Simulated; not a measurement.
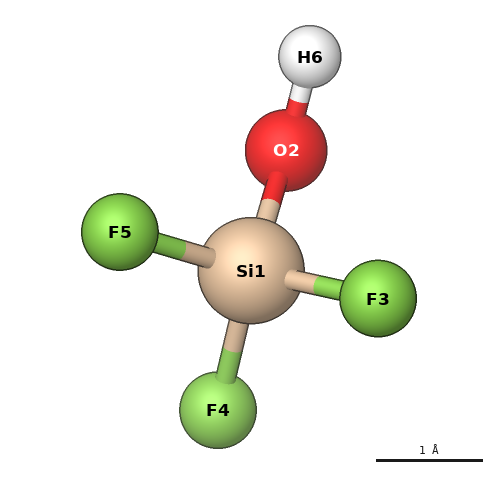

Orthographic view with a scale bar. The computed structure is the end point of a PBE0-D4/def2-TZVP optimisation.

Write Cartesian coordinates in Å in the frame of the picture: x to the right, y up, z towards the viewer, origin at the mean of the atomic positions.

```xyz
6
F3HOSi
Si  -0.09  -0.32   0.13
O    0.24   0.81  -0.95
F    1.11  -0.59   1.11
F   -0.40  -1.64  -0.65
F   -1.33   0.04   1.02
H    0.47   1.70  -0.67
```

The PBE0-D4/def2-TZVP relaxation behind this (6 atoms in its input) took 16 s of wall time on 4 threads of Intel Xeon at 2.5 GHz. The host was shared, and the program was a development build.
